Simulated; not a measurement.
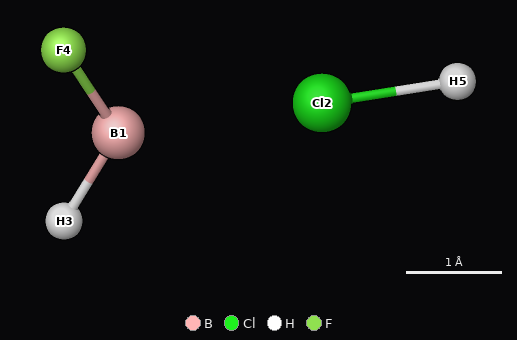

**Figure 1.** The structure as given in the input (ball-and-stick view, seen at a tilt; atoms are numbered from 1 in the order of the input).

## Molecular dynamics, with input and output: BH2ClF (part 1 of 3)

System: BH2ClF, multiplicity 2.
Method: UHF/6-31G*.

It belongs to a series of runs on one base structure; here: dynamics from the highest image of the converged band. Figures and captions count atoms from 1; the log counts them from 0 in places.

## The program's output
```
Engine: dft, x86_64-unknown-linux-gnu
Functional definition: HF
  exchange = exact_x
  correlation = 0
555 factors; integrals over basis functions are off by at most 3.9e-4 eV
mean field evaluation 1: about -15908.5980 eV, gradient 1.7e1 eV
mean field evaluation 2: about -15908.6433 eV, gradient 1.7e1 eV
mean field evaluation 4: about -15910.3882 eV, gradient 2.7e0 eV
mean field evaluation 8: about -15910.5152 eV, gradient 1.4e-1 eV
mean field -15910.51562636 eV, -584.7006647337 hartree, gradient 1.6e-5 eV, S^2 0.817021; 0 other end points of the search recorded, 0 dependent functions left out
the calculation of the forces begins
reference -15910.51562636 eV, -584.7006647337 hartree; 17, 16 occupied and 36, 37 virtual orbitals, 555 factors
md step     0: t =     0.00 fs  T =   100.0 K  F+E_penalty+E_count = -15910.51562636 eV  E_kin = 0.038778 eV  conserved = -15910.47684836 eV  (47 SCF iters)
these checks for a lower state are left out or cut short: starts, cluster_reference, orbital_swaps, neighbouring_geometries, increment
555 factors; integrals over basis functions are off by at most 4.0e-4 eV
mean field evaluation 16: about -15910.4511 eV, gradient 3.0e-1 eV
mean field -15910.51537801 eV, -584.7006556073 hartree, gradient 2.2e-5 eV, S^2 0.815726; 0 other end points of the search recorded, 0 dependent functions left out
the calculation of the forces begins
reference -15910.51537801 eV, -584.7006556073 hartree; 17, 16 occupied and 36, 37 virtual orbitals, 555 factors
md step     1: t =     0.50 fs  T =    99.4 K  F+E_penalty+E_count = -15910.51537801 eV  E_kin = 0.038530 eV  conserved = -15910.47684849 eV  (35 SCF iters)
[... from here on the SCF iterations and repeated set-up lines of each step are left out, up to the last step ...]
md step     2: t =     1.00 fs  T =    97.9 K  F+E_penalty+E_count = -15910.51479206 eV  E_kin = 0.037944 eV  conserved = -15910.47684770 eV  (35 SCF iters)
md step     3: t =     1.50 fs  T =    95.5 K  F+E_penalty+E_count = -15910.51388389 eV  E_kin = 0.037038 eV  conserved = -15910.47684597 eV  (35 SCF iters)
md step     4: t =     2.00 fs  T =    92.4 K  F+E_penalty+E_count = -15910.51268353 eV  E_kin = 0.035840 eV  conserved = -15910.47684337 eV  (36 SCF iters)
md step     5: t =     2.50 fs  T =    88.7 K  F+E_penalty+E_count = -15910.51123458 eV  E_kin = 0.034395 eV  conserved = -15910.47683998 eV  (35 SCF iters)
md step     6: t =     3.00 fs  T =    84.5 K  F+E_penalty+E_count = -15910.50959289 eV  E_kin = 0.032757 eV  conserved = -15910.47683592 eV  (35 SCF iters)
md step     7: t =     3.50 fs  T =    79.9 K  F+E_penalty+E_count = -15910.50782501 eV  E_kin = 0.030994 eV  conserved = -15910.47683117 eV  (35 SCF iters)
md step     8: t =     4.00 fs  T =    75.3 K  F+E_penalty+E_count = -15910.50600749 eV  E_kin = 0.029182 eV  conserved = -15910.47682571 eV  (35 SCF iters)
md step     9: t =     4.50 fs  T =    70.7 K  F+E_penalty+E_count = -15910.50422646 eV  E_kin = 0.027407 eV  conserved = -15910.47681975 eV  (33 SCF iters)
md step    10: t =     5.00 fs  T =    66.4 K  F+E_penalty+E_count = -15910.50257686 eV  E_kin = 0.025764 eV  conserved = -15910.47681316 eV  (34 SCF iters)
md step    11: t =     5.50 fs  T =    62.8 K  F+E_penalty+E_count = -15910.50116290 eV  E_kin = 0.024357 eV  conserved = -15910.47680605 eV  (35 SCF iters)
md step    12: t =     6.00 fs  T =    60.1 K  F+E_penalty+E_count = -15910.50009770 eV  E_kin = 0.023299 eV  conserved = -15910.47679837 eV  (35 SCF iters)
md step    13: t =     6.50 fs  T =    58.6 K  F+E_penalty+E_count = -15910.49950368 eV  E_kin = 0.022714 eV  conserved = -15910.47679006 eV  (34 SCF iters)
md step    14: t =     7.00 fs  T =    58.6 K  F+E_penalty+E_count = -15910.49951343 eV  E_kin = 0.022732 eV  conserved = -15910.47678105 eV  (34 SCF iters)
md step    15: t =     7.50 fs  T =    60.6 K  F+E_penalty+E_count = -15910.50027175 eV  E_kin = 0.023501 eV  conserved = -15910.47677088 eV  (35 SCF iters)
md step    16: t =     8.00 fs  T =    64.9 K  F+E_penalty+E_count = -15910.50194079 eV  E_kin = 0.025182 eV  conserved = -15910.47675903 eV  (36 SCF iters)
md step    17: t =     8.50 fs  T =    72.1 K  F+E_penalty+E_count = -15910.50470837 eV  E_kin = 0.027964 eV  conserved = -15910.47674453 eV  (34 SCF iters)
md step    18: t =     9.00 fs  T =    82.7 K  F+E_penalty+E_count = -15910.50880213 eV  E_kin = 0.032076 eV  conserved = -15910.47672630 eV  (35 SCF iters)
md step    19: t =     9.50 fs  T =    97.5 K  F+E_penalty+E_count = -15910.51450888 eV  E_kin = 0.037806 eV  conserved = -15910.47670249 eV  (35 SCF iters)
md step    20: t =    10.00 fs  T =   117.4 K  F+E_penalty+E_count = -15910.52220177 eV  E_kin = 0.045531 eV  conserved = -15910.47667110 eV  (35 SCF iters)
md step    21: t =    10.50 fs  T =   143.7 K  F+E_penalty+E_count = -15910.53237252 eV  E_kin = 0.055743 eV  conserved = -15910.47662976 eV  (34 SCF iters)
md step    22: t =    11.00 fs  T =   178.2 K  F+E_penalty+E_count = -15910.54566799 eV  E_kin = 0.069091 eV  conserved = -15910.47657709 eV  (35 SCF iters)
md step    23: t =    11.50 fs  T =   222.8 K  F+E_penalty+E_count = -15910.56292233 eV  E_kin = 0.086410 eV  conserved = -15910.47651195 eV  (37 SCF iters)
md step    24: t =    12.00 fs  T =   280.4 K  F+E_penalty+E_count = -15910.58517854 eV  E_kin = 0.108743 eV  conserved = -15910.47643555 eV  (38 SCF iters)
md step    25: t =    12.50 fs  T =   354.1 K  F+E_penalty+E_count = -15910.61368080 eV  E_kin = 0.137328 eV  conserved = -15910.47635273 eV  (38 SCF iters)
md step    26: t =    13.00 fs  T =   447.5 K  F+E_penalty+E_count = -15910.64981929 eV  E_kin = 0.173547 eV  conserved = -15910.47627266 eV  (46 SCF iters)
md step    27: t =    13.50 fs  T =   564.2 K  F+E_penalty+E_count = -15910.69500966 eV  E_kin = 0.218800 eV  conserved = -15910.47620948 eV  (40 SCF iters)
md step    28: t =    14.00 fs  T =   707.4 K  F+E_penalty+E_count = -15910.75049926 eV  E_kin = 0.274319 eV  conserved = -15910.47618054 eV  (40 SCF iters)
md step    29: t =    14.50 fs  T =   879.1 K  F+E_penalty+E_count = -15910.81711879 eV  E_kin = 0.340916 eV  conserved = -15910.47620238 eV  (38 SCF iters)
md step    30: t =    15.00 fs  T =  1079.9 K  F+E_penalty+E_count = -15910.89503201 eV  E_kin = 0.418747 eV  conserved = -15910.47628492 eV  (40 SCF iters)
md step    31: t =    15.50 fs  T =  1307.8 K  F+E_penalty+E_count = -15910.98356125 eV  E_kin = 0.507134 eV  conserved = -15910.47642692 eV  (40 SCF iters)
md step    32: t =    16.00 fs  T =  1559.0 K  F+E_penalty+E_count = -15911.08116179 eV  E_kin = 0.604548 eV  conserved = -15910.47661399 eV  (41 SCF iters)
md step    33: t =    16.50 fs  T =  1827.7 K  F+E_penalty+E_count = -15911.18557638 eV  E_kin = 0.708754 eV  conserved = -15910.47682224 eV  (42 SCF iters)
md step    34: t =    17.00 fs  T =  2107.1 K  F+E_penalty+E_count = -15911.29413234 eV  E_kin = 0.817107 eV  conserved = -15910.47702493 eV  (40 SCF iters)
md step    35: t =    17.50 fs  T =  2390.3 K  F+E_penalty+E_count = -15911.40409680 eV  E_kin = 0.926897 eV  conserved = -15910.47719985 eV  (40 SCF iters)
md step    36: t =    18.00 fs  T =  2670.7 K  F+E_penalty+E_count = -15911.51299281 eV  E_kin = 1.035659 eV  conserved = -15910.47733331 eV  (36 SCF iters)
md step    37: t =    18.50 fs  T =  2943.4 K  F+E_penalty+E_count = -15911.61881178 eV  E_kin = 1.141390 eV  conserved = -15910.47742128 eV  (33 SCF iters)
md step    38: t =    19.00 fs  T =  3204.5 K  F+E_penalty+E_count = -15911.72010159 eV  E_kin = 1.242634 eV  conserved = -15910.47746747 eV  (33 SCF iters)
md step    39: t =    19.50 fs  T =  3451.6 K  F+E_penalty+E_count = -15911.81594748 eV  E_kin = 1.338467 eV  conserved = -15910.47748007 eV  (33 SCF iters)
md step    40: t =    20.00 fs  T =  3683.6 K  F+E_penalty+E_count = -15911.90588264 eV  E_kin = 1.428413 eV  conserved = -15910.47746933 eV  (32 SCF iters)
md step    41: t =    20.50 fs  T =  3899.9 K  F+E_penalty+E_count = -15911.98976579 eV  E_kin = 1.512320 eV  conserved = -15910.47744550 eV  (32 SCF iters)
md step    42: t =    21.00 fs  T =  4100.9 K  F+E_penalty+E_count = -15912.06765450 eV  E_kin = 1.590238 eV  conserved = -15910.47741693 eV  (32 SCF iters)
md step    43: t =    21.50 fs  T =  4286.7 K  F+E_penalty+E_count = -15912.13969536 eV  E_kin = 1.662305 eV  conserved = -15910.47739031 eV  (32 SCF iters)
md step    44: t =    22.00 fs  T =  4457.9 K  F+E_penalty+E_count = -15912.20603743 eV  E_kin = 1.728667 eV  conserved = -15910.47737006 eV  (31 SCF iters)
md step    45: t =    22.50 fs  T =  4614.5 K  F+E_penalty+E_count = -15912.26677302 eV  E_kin = 1.789414 eV  conserved = -15910.47735914 eV  (32 SCF iters)
md step    46: t =    23.00 fs  T =  4756.7 K  F+E_penalty+E_count = -15912.32190018 eV  E_kin = 1.844541 eV  conserved = -15910.47735876 eV  (32 SCF iters)
md step    47: t =    23.50 fs  T =  4884.0 K  F+E_penalty+E_count = -15912.37130528 eV  E_kin = 1.893936 eV  conserved = -15910.47736921 eV  (31 SCF iters)
md step    48: t =    24.00 fs  T =  4996.1 K  F+E_penalty+E_count = -15912.41475914 eV  E_kin = 1.937369 eV  conserved = -15910.47739014 eV  (31 SCF iters)
md step    49: t =    24.50 fs  T =  5091.8 K  F+E_penalty+E_count = -15912.45192365 eV  E_kin = 1.974504 eV  conserved = -15910.47742011 eV  (31 SCF iters)
md step    50: t =    25.00 fs  T =  5170.2 K  F+E_penalty+E_count = -15912.48236980 eV  E_kin = 2.004912 eV  conserved = -15910.47745746 eV  (29 SCF iters)
md step    51: t =    25.50 fs  T =  5230.0 K  F+E_penalty+E_count = -15912.50560531 eV  E_kin = 2.028104 eV  conserved = -15910.47750100 eV  (28 SCF iters)
md step    52: t =    26.00 fs  T =  5269.9 K  F+E_penalty+E_count = -15912.52110629 eV  E_kin = 2.043563 eV  conserved = -15910.47754371 eV  (29 SCF iters)
md step    53: t =    26.50 fs  T =  5288.5 K  F+E_penalty+E_count = -15912.52839158 eV  E_kin = 2.050793 eV  conserved = -15910.47759810 eV  (40 SCF iters)
md step    54: t =    27.00 fs  T =  5284.9 K  F+E_penalty+E_count = -15912.52701758 eV  E_kin = 2.049388 eV  conserved = -15910.47762982 eV  (28 SCF iters)
md step    55: t =    27.50 fs  T =  5258.4 K  F+E_penalty+E_count = -15912.51673353 eV  E_kin = 2.039091 eV  conserved = -15910.47764227 eV  (30 SCF iters)
md step    56: t =    28.00 fs  T =  5208.8 K  F+E_penalty+E_count = -15912.49752076 eV  E_kin = 2.019878 eV  conserved = -15910.47764241 eV  (29 SCF iters)
md step    57: t =    28.50 fs  T =  5137.0 K  F+E_penalty+E_count = -15912.46964691 eV  E_kin = 1.992028 eV  conserved = -15910.47761908 eV  (29 SCF iters)
md step    58: t =    29.00 fs  T =  5044.6 K  F+E_penalty+E_count = -15912.43375964 eV  E_kin = 1.956191 eV  conserved = -15910.47756839 eV  (30 SCF iters)
md step    59: t =    29.50 fs  T =  4934.3 K  F+E_penalty+E_count = -15912.39092965 eV  E_kin = 1.913441 eV  conserved = -15910.47748887 eV  (30 SCF iters)
md step    60: t =    30.00 fs  T =  4810.2 K  F+E_penalty+E_count = -15912.34266059 eV  E_kin = 1.865289 eV  conserved = -15910.47737199 eV  (28 SCF iters)
md step    61: t =    30.50 fs  T =  4677.0 K  F+E_penalty+E_count = -15912.29090476 eV  E_kin = 1.813665 eV  conserved = -15910.47723980 eV  (29 SCF iters)
md step    62: t =    31.00 fs  T =  4540.8 K  F+E_penalty+E_count = -15912.23793957 eV  E_kin = 1.760849 eV  conserved = -15910.47709042 eV  (29 SCF iters)
md step    63: t =    31.50 fs  T =  4408.0 K  F+E_penalty+E_count = -15912.18628533 eV  E_kin = 1.709351 eV  conserved = -15910.47693457 eV  (29 SCF iters)
md step    64: t =    32.00 fs  T =  4285.3 K  F+E_penalty+E_count = -15912.13852809 eV  E_kin = 1.661743 eV  conserved = -15910.47678539 eV  (29 SCF iters)
md step    65: t =    32.50 fs  T =  4178.8 K  F+E_penalty+E_count = -15912.09711806 eV  E_kin = 1.620462 eV  conserved = -15910.47665628 eV  (27 SCF iters)
md step    66: t =    33.00 fs  T =  4094.1 K  F+E_penalty+E_count = -15912.06415888 eV  E_kin = 1.587599 eV  conserved = -15910.47656028 eV  (26 SCF iters)
md step    67: t =    33.50 fs  T =  4035.0 K  F+E_penalty+E_count = -15912.04121352 eV  E_kin = 1.564707 eV  conserved = -15910.47650695 eV  (28 SCF iters)
md step    68: t =    34.00 fs  T =  4004.0 K  F+E_penalty+E_count = -15912.02916231 eV  E_kin = 1.552662 eV  conserved = -15910.47650072 eV  (27 SCF iters)
md step    69: t =    34.50 fs  T =  4001.2 K  F+E_penalty+E_count = -15912.02814017 eV  E_kin = 1.551601 eV  conserved = -15910.47653960 eV  (28 SCF iters)
md step    70: t =    35.00 fs  T =  4025.4 K  F+E_penalty+E_count = -15912.03757008 eV  E_kin = 1.560955 eV  conserved = -15910.47661459 eV  (28 SCF iters)
md step    71: t =    35.50 fs  T =  4073.4 K  F+E_penalty+E_count = -15912.05629594 eV  E_kin = 1.579582 eV  conserved = -15910.47671347 eV  (27 SCF iters)
md step    72: t =    36.00 fs  T =  4141.4 K  F+E_penalty+E_count = -15912.08278550 eV  E_kin = 1.605966 eV  conserved = -15910.47681951 eV  (27 SCF iters)
md step    73: t =    36.50 fs  T =  4225.2 K  F+E_penalty+E_count = -15912.11537704 eV  E_kin = 1.638460 eV  conserved = -15910.47691735 eV  (27 SCF iters)
md step    74: t =    37.00 fs  T =  4320.8 K  F+E_penalty+E_count = -15912.15251066 eV  E_kin = 1.675515 eV  conserved = -15910.47699581 eV  (27 SCF iters)
md step    75: t =    37.50 fs  T =  4424.8 K  F+E_penalty+E_count = -15912.19289631 eV  E_kin = 1.715846 eV  conserved = -15910.47705040 eV  (28 SCF iters)
md step    76: t =    38.00 fs  T =  4534.8 K  F+E_penalty+E_count = -15912.23558046 eV  E_kin = 1.758495 eV  conserved = -15910.47708510 eV  (28 SCF iters)
md step    77: t =    38.50 fs  T =  4649.0 K  F+E_penalty+E_count = -15912.27989375 eV  E_kin = 1.802784 eV  conserved = -15910.47711020 eV  (33 SCF iters)
md step    78: t =    39.00 fs  T =  4766.0 K  F+E_penalty+E_count = -15912.32529927 eV  E_kin = 1.848159 eV  conserved = -15910.47713984 eV  (33 SCF iters)
md step    79: t =    39.50 fs  T =  4884.2 K  F+E_penalty+E_count = -15912.37118493 eV  E_kin = 1.893997 eV  conserved = -15910.47718799 eV  (33 SCF iters)
md step    80: t =    40.00 fs  T =  5001.3 K  F+E_penalty+E_count = -15912.41666344 eV  E_kin = 1.939400 eV  conserved = -15910.47726338 eV  (33 SCF iters)
md step    81: t =    40.50 fs  T =  5113.9 K  F+E_penalty+E_count = -15912.46044668 eV  E_kin = 1.983077 eV  conserved = -15910.47736928 eV  (38 SCF iters)
md step    82: t =    41.00 fs  T =  5217.7 K  F+E_penalty+E_count = -15912.50082243 eV  E_kin = 2.023328 eV  conserved = -15910.47749457 eV  (33 SCF iters)
md step    83: t =    41.50 fs  T =  5307.5 K  F+E_penalty+E_count = -15912.53577271 eV  E_kin = 2.058145 eV  conserved = -15910.47762790 eV  (33 SCF iters)
md step    84: t =    42.00 fs  T =  5377.8 K  F+E_penalty+E_count = -15912.56316512 eV  E_kin = 2.085412 eV  conserved = -15910.47775298 eV  (33 SCF iters)
md step    85: t =    42.50 fs  T =  5423.5 K  F+E_penalty+E_count = -15912.58099639 eV  E_kin = 2.103142 eV  conserved = -15910.47785460 eV  (32 SCF iters)
md step    86: t =    43.00 fs  T =  5440.5 K  F+E_penalty+E_count = -15912.58762017 eV  E_kin = 2.109699 eV  conserved = -15910.47792135 eV  (33 SCF iters)
md step    87: t =    43.50 fs  T =  5425.7 K  F+E_penalty+E_count = -15912.58191932 eV  E_kin = 2.103972 eV  conserved = -15910.47794733 eV  (33 SCF iters)
md step    88: t =    44.00 fs  T =  5378.0 K  F+E_penalty+E_count = -15912.56340140 eV  E_kin = 2.085470 eV  conserved = -15910.47793128 eV  (33 SCF iters)
md step    89: t =    44.50 fs  T =  5297.7 K  F+E_penalty+E_count = -15912.53222134 eV  E_kin = 2.054345 eV  conserved = -15910.47787599 eV  (33 SCF iters)
md step    90: t =    45.00 fs  T =  5186.9 K  F+E_penalty+E_count = -15912.48914509 eV  E_kin = 2.011358 eV  conserved = -15910.47778682 eV  (33 SCF iters)
md step    91: t =    45.50 fs  T =  5048.8 K  F+E_penalty+E_count = -15912.43547454 eV  E_kin = 1.957804 eV  conserved = -15910.47767018 eV  (33 SCF iters)
md step    92: t =    46.00 fs  T =  4887.9 K  F+E_penalty+E_count = -15912.37295147 eV  E_kin = 1.895418 eV  conserved = -15910.47753342 eV  (34 SCF iters)
md step    93: t =    46.50 fs  T =  4709.5 K  F+E_penalty+E_count = -15912.30364935 eV  E_kin = 1.826266 eV  conserved = -15910.47738385 eV  (28 SCF iters)
md step    94: t =    47.00 fs  T =  4519.7 K  F+E_penalty+E_count = -15912.22986152 eV  E_kin = 1.752633 eV  conserved = -15910.47722856 eV  (29 SCF iters)
md step    95: t =    47.50 fs  T =  4324.4 K  F+E_penalty+E_count = -15912.15398886 eV  E_kin = 1.676914 eV  conserved = -15910.47707453 eV  (30 SCF iters)
md step    96: t =    48.00 fs  T =  4129.9 K  F+E_penalty+E_count = -15912.07843008 eV  E_kin = 1.601502 eV  conserved = -15910.47692771 eV  (30 SCF iters)
md step    97: t =    48.50 fs  T =  3942.2 K  F+E_penalty+E_count = -15912.00547736 eV  E_kin = 1.528688 eV  conserved = -15910.47678903 eV  (30 SCF iters)
md step    98: t =    49.00 fs  T =  3766.5 K  F+E_penalty+E_count = -15911.93724678 eV  E_kin = 1.460575 eV  conserved = -15910.47667192 eV  (29 SCF iters)
md step    99: t =    49.50 fs  T =  3607.7 K  F+E_penalty+E_count = -15911.87558119 eV  E_kin = 1.399007 eV  conserved = -15910.47657460 eV  (29 SCF iters)
md step   100: t =    50.00 fs  T =  3469.8 K  F+E_penalty+E_count = -15911.82201985 eV  E_kin = 1.345521 eV  conserved = -15910.47649862 eV  (30 SCF iters)
md step   101: t =    50.50 fs  T =  3355.8 K  F+E_penalty+E_count = -15911.77776694 eV  E_kin = 1.301323 eV  conserved = -15910.47644425 eV  (31 SCF iters)
md step   102: t =    51.00 fs  T =  3268.0 K  F+E_penalty+E_count = -15911.74368514 eV  E_kin = 1.267274 eV  conserved = -15910.47641065 eV  (31 SCF iters)
md step   103: t =    51.50 fs  T =  3207.8 K  F+E_penalty+E_count = -15911.72030636 eV  E_kin = 1.243910 eV  conserved = -15910.47639633 eV  (30 SCF iters)
md step   104: t =    52.00 fs  T =  3175.7 K  F+E_penalty+E_count = -15911.70785396 eV  E_kin = 1.231454 eV  conserved = -15910.47640007 eV  (30 SCF iters)
md step   105: t =    52.50 fs  T =  3171.5 K  F+E_penalty+E_count = -15911.70626696 eV  E_kin = 1.229847 eV  conserved = -15910.47642038 eV  (30 SCF iters)
md step   106: t =    53.00 fs  T =  3194.5 K  F+E_penalty+E_count = -15911.71522141 eV  E_kin = 1.238764 eV  conserved = -15910.47645697 eV  (46 SCF iters)
md step   107: t =    53.50 fs  T =  3243.1 K  F+E_penalty+E_count = -15911.73413768 eV  E_kin = 1.257627 eV  conserved = -15910.47651042 eV  (30 SCF iters)
md step   108: t =    54.00 fs  T =  3315.3 K  F+E_penalty+E_count = -15911.76217243 eV  E_kin = 1.285590 eV  conserved = -15910.47658257 eV  (30 SCF iters)
md step   109: t =    54.50 fs  T =  3407.9 K  F+E_penalty+E_count = -15911.79819485 eV  E_kin = 1.321519 eV  conserved = -15910.47667573 eV  (29 SCF iters)
md step   110: t =    55.00 fs  T =  3517.4 K  F+E_penalty+E_count = -15911.84075739 eV  E_kin = 1.363966 eV  conserved = -15910.47679144 eV  (30 SCF iters)
md step   111: t =    55.50 fs  T =  3639.0 K  F+E_penalty+E_count = -15911.88807770 eV  E_kin = 1.411148 eV  conserved = -15910.47692926 eV  (30 SCF iters)
md step   112: t =    56.00 fs  T =  3767.5 K  F+E_penalty+E_count = -15911.93805251 eV  E_kin = 1.460967 eV  conserved = -15910.47708569 eV  (30 SCF iters)
md step   113: t =    56.50 fs  T =  3896.7 K  F+E_penalty+E_count = -15911.98832269 eV  E_kin = 1.511070 eV  conserved = -15910.47725251 eV  (31 SCF iters)
```

The run behind this (5 atoms in its input) needed 71 s of wall time on one thread of Intel Xeon 6975P-C (Granite Rapids), with a peak memory of 0.12 GiB. Launch command: `dft run input.yaml --threads 1 --pin off --max-ram 2048MiB --backend cpu --events-out ev --progress --plain --runs-dir out`. The host was shared, and the program was a development build.
